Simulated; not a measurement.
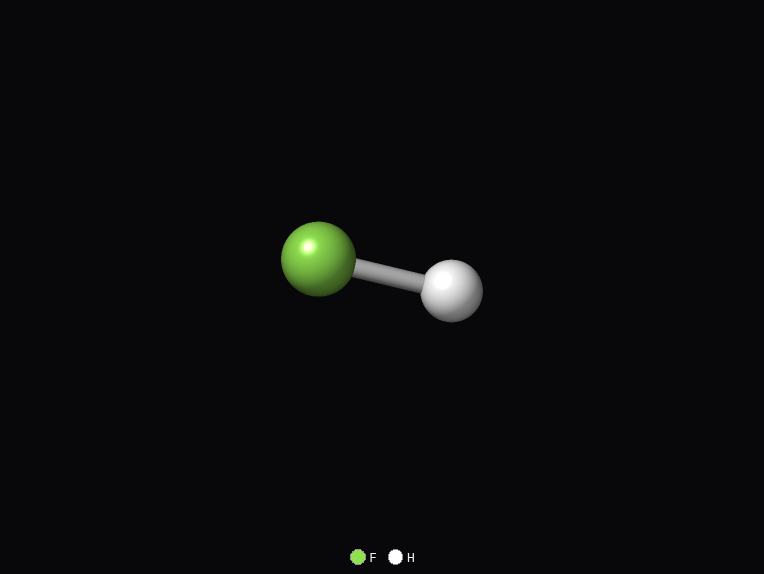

Harmonic vibrations computed with RKS PBE0-D4/def2-TZVP at a stationary point of the same level.

Question: Minimum or transition state?

Answer: A minimum: no imaginary frequency, and the lowest mode lies at 4153 cm⁻¹.

Question: How many vibrational modes are there, and where do they lie?

Answer: 1 modes: 4153 cm⁻¹.

The PBE0-D4/def2-TZVP vibrational analysis behind this (2 atoms in its input) needed 1.2 s on 2 threads of Arm Neoverse V1. The host was shared, so the time is rough. The program was a development build.
